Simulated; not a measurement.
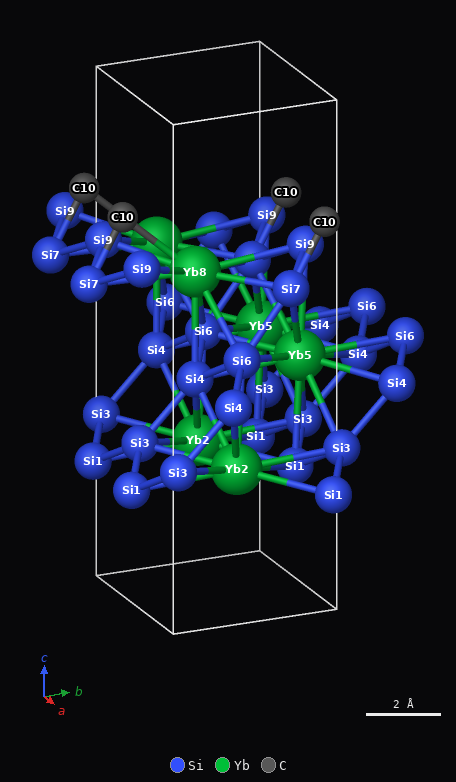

Figure 1. The input geometry (ball-and-stick view of the 2 × 1 repeat of the cell, with the vacuum cut short, seen slightly off an axis; bonded neighbours outside the cell are drawn too; atoms are numbered from 1 in the order of the input).

## Run report: Yb3Si6C, single-point calculation (part 1 of 2)

System: Yb3Si6C (slab, 10 atoms in the cell).
Method: DFT PBEsol, scalar-relativistic, plane waves, PAW, no spin polarisation.

It belongs to a series of runs on one base structure; here: C lifted by +0.30 A from its best place. Figures and captions count atoms from 1; the log counts them from 0 in places.

The program's output:
```
Engine: dft, aarch64-unknown-linux-gnu
Pseudopotentials: kind: paw
Pseudopotential: Si, paw, valence charge 4, recommended cutoff 420 eV (normal), Si.paw
Pseudopotential: Yb, paw, valence charge 24, recommended cutoff 420 eV (normal), Yb.paw
Pseudopotential: C, paw, valence charge 4, recommended cutoff 420 eV (normal), C.paw
Functional definition: PBEsol
  exchange = pbesol_x
  correlation = pbesol_c
Crystal: 10 atoms, lattice volume = 515.375 Å³
Basis set: ecut = 420 eV, 10093 PW (Γ), exchange–correlation on 54×80×360 points (8 copies of the dense FFT grid, shifted against one another)
Bands: 60, of which v1, the nominal top of the filled ones, is band 50 counted from 1 (49 counted from 0)
Symmetry: 1 space group operations
Space group: P1 (ITA 1), of the structure as read, at distance tolerance 8.0e-5 Å
k-points: 26 of 48 (time reversal used)
Non-local potential: Si, projectors of the file, l = 0: 2, l = 1: 2, l = 2: 2
Non-local potential: Yb, projectors of the file, l = 0: 3, l = 1: 2, l = 2: 2, l = 3: 3
Non-local potential: C, projectors of the file, l = 0: 2, l = 1: 2, l = 2: 1
PAW form: soft (Blöchl's): semilocal exchange-correlation on the pseudo side does not see the compensation charge
PAW frozen core: Si, regenerated for the run's functional, and the local potential with it (the file was generated under x = pbe(κ = 0.804, μ = 0.2195149727645171), c = pbe(β = 0.06672455060314922))
PAW frozen core: Yb, regenerated for the run's functional, and the local potential with it (the file was generated under x = pbe(κ = 0.804, μ = 0.2195149727645171), c = pbe(β = 0.06672455060314922))
PAW frozen core: C, regenerated for the run's functional, and the local potential with it (the file was generated under x = pbe(κ = 0.804, μ = 0.2195149727645171), c = pbe(β = 0.06672455060314922))
PAW one-centre angular grid: Si, 110 points (default); XC on 64 Gauss nodes
PAW one-centre angular grid: Yb, 590 points (default); XC on 64 Gauss nodes
PAW one-centre angular grid: C, 110 points (default); XC on 64 Gauss nodes
Initial density: superposition of atomic densities (neutral atoms: chi_scale 0, normalization atom), corrected by the library's trained network
Initial wavefunctions: pseudopotential atomic-orbital guess
Functional: x = pbesol(κ = 0.804, μ = 0.12345679012345678), c = pbesol(β = 0.046)
SCF iter   1: F=—  HF=-45004.304467 eV  |F-HF|=—  |Δ(HF+E_count)|=         —  Δρ=1.29e-2  dr2=3.04e0  ethr=1.77e-3  p=-0.189 e·Å  D=-6.64e-2 V/Å  ΔV_dip=1.66 eV  dr2_dipole=4.87e-1  V_vac-E_F(+/−)=5.65/3.99 eV  ⟨swp⟩=9.9  Hψ=8486  notcnv=0
efield: sawtooth ramp at fractional position 0.9638 (placed from the atoms, in the widest stretch of the axis that holds none; the zero of the levels goes with the place), width 0.0400; the density the first Hamiltonian is built on has a dipole p = -0.189 e·Å; the dipole correction subtracts the counter field D = -6.64e-2 V/Å, which shifts the + side's vacuum level by +1.66 eV against the − side's; the planar-averaged density in the ramp window peaks in size at 6.4e-7 e/Å³
preconditioner: auto → LDOS  [metal: Δε(μ)=0.008 eV  Ē_g=8.624 eV  σ=0.100 eV  W_gap=0.04  n_scr=78 (ndim 8)  ℏωp=15.9 eV  f_vac=0.603  D(μ)=7.48/eV (n_scr^D=30)  β→1.0]
SCF iter   2: F=—  HF=-45004.376238 eV  |F-HF|=—  |Δ(HF+E_count)|=   7.18e-2  Δρ=3.01e-2  dr2=4.50e0  ethr=1.77e-3  p=-0.197 e·Å  D=-6.92e-2 V/Å  ΔV_dip=1.73 eV  dr2_dipole=1.49e-1  V_vac-E_F(+/−)=5.56/3.83 eV  ⟨swp⟩=3.5  Hψ=3079  notcnv=0  defer=85
SCF iter   3: F=—  HF=-45004.157595 eV  |F-HF|=—  |Δ(HF+E_count)|=   2.19e-1  Δρ=7.35e-3  dr2=2.66e-1  ethr=1.77e-3  p=-0.195 e·Å  D=-6.85e-2 V/Å  ΔV_dip=1.71 eV  dr2_dipole=6.83e-3  V_vac-E_F(+/−)=5.66/3.95 eV  ⟨swp⟩=2.0  Hψ=1596  notcnv=0  defer=85
SCF iter   4: F=—  HF=-45004.143429 eV  |F-HF|=—  |Δ(HF+E_count)|=   1.42e-2  Δρ=5.72e-3  dr2=1.71e-1  ethr=2.66e-4  p=-0.194 e·Å  D=-6.82e-2 V/Å  ΔV_dip=1.70 eV  dr2_dipole=7.08e-4  V_vac-E_F(+/−)=5.64/3.94 eV  ⟨swp⟩=2.6  Hψ=2429  notcnv=0  defer=79
SCF iter   5: F=—  HF=-45004.138725 eV  |F-HF|=—  |Δ(HF+E_count)|=   4.70e-3  Δρ=3.69e-3  dr2=7.13e-2  ethr=1.71e-4  p=-0.193 e·Å  D=-6.79e-2 V/Å  ΔV_dip=1.70 eV  dr2_dipole=7.64e-5  V_vac-E_F(+/−)=5.64/3.94 eV  ⟨swp⟩=1.8  Hψ=1546  notcnv=0  defer=79
SCF iter   6: F=—  HF=-45004.136692 eV  |F-HF|=—  |Δ(HF+E_count)|=   2.03e-3  Δρ=2.76e-3  dr2=5.16e-2  ethr=7.13e-5  p=-0.192 e·Å  D=-6.76e-2 V/Å  ΔV_dip=1.69 eV  dr2_dipole=2.14e-3  V_vac-E_F(+/−)=5.63/3.94 eV  ⟨swp⟩=1.5  Hψ=1932  notcnv=0  defer=79
SCF iter   7: F=—  HF=-45004.135094 eV  |F-HF|=—  |Δ(HF+E_count)|=   1.60e-3  Δρ=1.35e-3  dr2=1.18e-2  ethr=5.16e-5  p=-0.192 e·Å  D=-6.73e-2 V/Å  ΔV_dip=1.68 eV  dr2_dipole=3.46e-4  V_vac-E_F(+/−)=5.63/3.95 eV  ⟨swp⟩=1.0  Hψ=1481  notcnv=0  defer=79
SCF iter   8: F=—  HF=-45004.134544 eV  |F-HF|=—  |Δ(HF+E_count)|=   5.50e-4  Δρ=7.23e-4  dr2=5.19e-3  ethr=1.18e-5  p=-0.191 e·Å  D=-6.70e-2 V/Å  ΔV_dip=1.67 eV  dr2_dipole=6.84e-4  V_vac-E_F(+/−)=5.63/3.95 eV  ⟨swp⟩=1.6  Hψ=1837  notcnv=0  defer=79
SCF iter   9: F=—  HF=-45004.134469 eV  |F-HF|=—  |Δ(HF+E_count)|=   7.53e-5  Δρ=4.80e-4  dr2=2.66e-3  ethr=5.19e-6  p=-0.191 e·Å  D=-6.70e-2 V/Å  ΔV_dip=1.67 eV  dr2_dipole=4.15e-4  V_vac-E_F(+/−)=5.63/3.96 eV  ⟨swp⟩=1.3  Hψ=1629  notcnv=0  defer=79
SCF iter  10: F=—  HF=-45004.134443 eV  |F-HF|=—  |Δ(HF+E_count)|=   2.53e-5  Δρ=3.61e-4  dr2=1.56e-3  ethr=2.66e-6  p=-0.191 e·Å  D=-6.70e-2 V/Å  ΔV_dip=1.68 eV  dr2_dipole=2.34e-4  V_vac-E_F(+/−)=5.63/3.96 eV  ⟨swp⟩=1.2  Hψ=1575  notcnv=0  defer=79
SCF iter  11: F=—  HF=-45004.134408 eV  |F-HF|=—  |Δ(HF+E_count)|=   3.54e-5  Δρ=2.04e-4  dr2=3.54e-4  ethr=1.56e-6  p=-0.191 e·Å  D=-6.71e-2 V/Å  ΔV_dip=1.68 eV  dr2_dipole=7.99e-6  V_vac-E_F(+/−)=5.64/3.96 eV  ⟨swp⟩=1.1  Hψ=1529  notcnv=0  defer=79
SCF iter  12: F=—  HF=-45004.134398 eV  |F-HF|=—  |Δ(HF+E_count)|=   9.76e-6  Δρ=1.08e-4  dr2=1.18e-4  ethr=3.54e-7  p=-0.191 e·Å  D=-6.71e-2 V/Å  ΔV_dip=1.68 eV  dr2_dipole=1.74e-6  V_vac-E_F(+/−)=5.64/3.96 eV  ⟨swp⟩=1.3  Hψ=1514  notcnv=0  defer=79
SCF iter  13: F=—  HF=-45004.134405 eV  |F-HF|=—  |Δ(HF+E_count)|=   6.38e-6  Δρ=4.87e-5  dr2=2.80e-5  ethr=1.18e-7  p=-0.191 e·Å  D=-6.71e-2 V/Å  ΔV_dip=1.68 eV  dr2_dipole=1.11e-6  V_vac-E_F(+/−)=5.64/3.96 eV  ⟨swp⟩=1.5  Hψ=1597  notcnv=0  defer=79
SCF iter  14: F=—  HF=-45004.134273 eV  |F-HF|=—  |Δ(HF+E_count)|=   1.31e-4  Δρ=9.94e-5  dr2=6.73e-5  ethr=2.80e-8  p=-0.191 e·Å  D=-6.71e-2 V/Å  ΔV_dip=1.68 eV  dr2_dipole=3.33e-7  V_vac-E_F(+/−)=5.64/3.96 eV  ⟨swp⟩=2.3  Hψ=2247  notcnv=0  defer=79
SCF iter  15: F=—  HF=-45004.134276 eV  |F-HF|=—  |Δ(HF+E_count)|=   2.13e-6  Δρ=8.39e-5  dr2=5.18e-5  ethr=2.80e-8  p=-0.191 e·Å  D=-6.71e-2 V/Å  ΔV_dip=1.68 eV  dr2_dipole=4.04e-7  V_vac-E_F(+/−)=5.64/3.96 eV  ⟨swp⟩=1.0  Hψ=1481  notcnv=0  defer=79
SCF iter  16: F=—  HF=-45004.134275 eV  |F-HF|=—  |Δ(HF+E_count)|=   3.07e-7  Δρ=1.29e-5  dr2=2.06e-6  ethr=2.80e-8  p=-0.191 e·Å  D=-6.71e-2 V/Å  ΔV_dip=1.68 eV  dr2_dipole=3.56e-8  V_vac-E_F(+/−)=5.64/3.96 eV  ⟨swp⟩=1.2  Hψ=1503  notcnv=0  defer=79
SCF iter  17: F=—  HF=-45004.134276 eV  |F-HF|=—  |Δ(HF+E_count)|=   6.90e-7  Δρ=1.39e-5  dr2=9.01e-7  ethr=2.06e-9  p=-0.191 e·Å  D=-6.71e-2 V/Å  ΔV_dip=1.68 eV  dr2_dipole=2.44e-8  V_vac-E_F(+/−)=5.64/3.96 eV  ⟨swp⟩=2.1  Hψ=2340  notcnv=0  defer=79
SCF iter  18: F=—  HF=-45004.134276 eV  |F-HF|=—  |Δ(HF+E_count)|=   2.36e-7  Δρ=1.28e-5  dr2=1.04e-6  ethr=9.01e-10  p=-0.191 e·Å  D=-6.71e-2 V/Å  ΔV_dip=1.68 eV  dr2_dipole=5.88e-8  V_vac-E_F(+/−)=5.64/3.96 eV  ⟨swp⟩=1.2  Hψ=1525  notcnv=0  defer=79
SCF iter  19: F=—  HF=-45004.134276 eV  |F-HF|=—  |Δ(HF+E_count)|=   1.69e-7  Δρ=1.62e-5  dr2=1.78e-6  ethr=9.01e-10  p=-0.191 e·Å  D=-6.71e-2 V/Å  ΔV_dip=1.68 eV  dr2_dipole=1.06e-7  V_vac-E_F(+/−)=5.64/3.96 eV  ⟨swp⟩=1.3  Hψ=1546  notcnv=0  defer=79
SCF iter  20: F=—  HF=-45004.134276 eV  |F-HF|=—  |Δ(HF+E_count)|=   9.38e-8  Δρ=9.99e-6  dr2=8.89e-7  ethr=9.01e-10  p=-0.191 e·Å  D=-6.71e-2 V/Å  ΔV_dip=1.68 eV  dr2_dipole=9.84e-8  V_vac-E_F(+/−)=5.64/3.96 eV  ⟨swp⟩=1.2  Hψ=1487  notcnv=0  defer=79
SCF iter  21: F=—  HF=-45004.134276 eV  |F-HF|=—  |Δ(HF+E_count)|=   3.76e-9  Δρ=1.03e-5  dr2=9.99e-7  ethr=8.89e-10  p=-0.191 e·Å  D=-6.71e-2 V/Å  ΔV_dip=1.68 eV  dr2_dipole=1.10e-7  V_vac-E_F(+/−)=5.64/3.96 eV  ⟨swp⟩=1.4  Hψ=1592  notcnv=0  defer=79
SCF iter  22: F=—  HF=-45004.134276 eV  |F-HF|=—  |Δ(HF+E_count)|=   2.63e-8  Δρ=9.99e-6  dr2=8.57e-7  ethr=8.89e-10  p=-0.191 e·Å  D=-6.71e-2 V/Å  ΔV_dip=1.68 eV  dr2_dipole=8.23e-8  V_vac-E_F(+/−)=5.64/3.96 eV  ⟨swp⟩=1.3  Hψ=1526  notcnv=0  defer=79
SCF iter  23: F=—  HF=-45004.134276 eV  |F-HF|=—  |Δ(HF+E_count)|=   1.02e-7  Δρ=6.89e-6  dr2=4.13e-7  ethr=8.57e-10  p=-0.191 e·Å  D=-6.71e-2 V/Å  ΔV_dip=1.68 eV  dr2_dipole=4.42e-8  V_vac-E_F(+/−)=5.64/3.96 eV  ⟨swp⟩=1.4  Hψ=1514  notcnv=0  defer=79
SCF iter  24: F=—  HF=-45004.134276 eV  |F-HF|=—  |Δ(HF+E_count)|=   2.23e-8  Δρ=5.71e-6  dr2=3.11e-7  ethr=4.13e-10  p=-0.191 e·Å  D=-6.71e-2 V/Å  ΔV_dip=1.68 eV  dr2_dipole=3.89e-8  V_vac-E_F(+/−)=5.64/3.96 eV  ⟨swp⟩=1.5  Hψ=1630  notcnv=0  defer=79
SCF iter  25: F=-45004.134276 eV  HF=-45004.134276 eV  |F-HF|=4.65e-8  |Δ(HF+E_count)|=   8.62e-8  Δρ=2.72e-6  dr2=7.01e-8  ethr=1.00e-10  p=-0.191 e·Å  D=-6.71e-2 V/Å  ΔV_dip=1.68 eV  dr2_dipole=8.35e-9  V_vac-E_F(+/−)=5.64/3.96 eV  ⟨swp⟩=21.0  Hψ=15017  notcnv=0
SCF 1 converged in 25 iterations: F = -45004.134276 eV  dr2 = 7.01e-8
  greatest PAW one-centre occupation: 0.997 electrons in one spin orbital (limit 2), on the Yb atom at site 4 (counted from 0), in its partial waves of l = 0
```

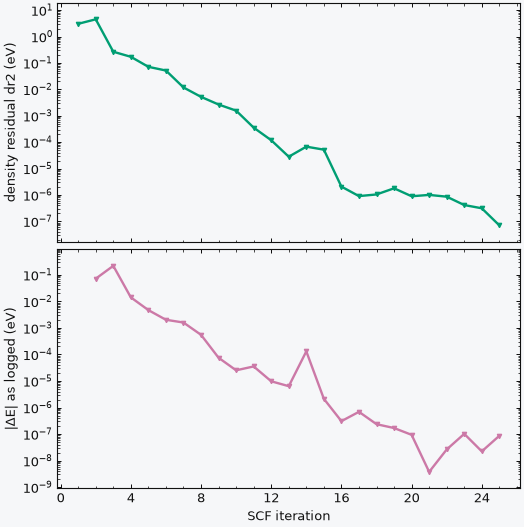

Figure 2. Convergence of the self-consistent field: density residual dr2 and size of the energy change against the SCF iteration. The residual comes down, with one marked jump up, by a factor of about 2.5, at step 14.

Time and hardware: the PBEsol single point behind this (10 atoms in its input) took 52 s of wall time on 4 threads of Arm Neoverse V1, with a peak memory of 1.3 GiB. Launch command: `dft run input.yaml --threads 4 --pin off --max-ram 10240MiB --backend cpu --events-out ev --progress --plain --runs-dir out`. The host was shared, and the program was a development build.
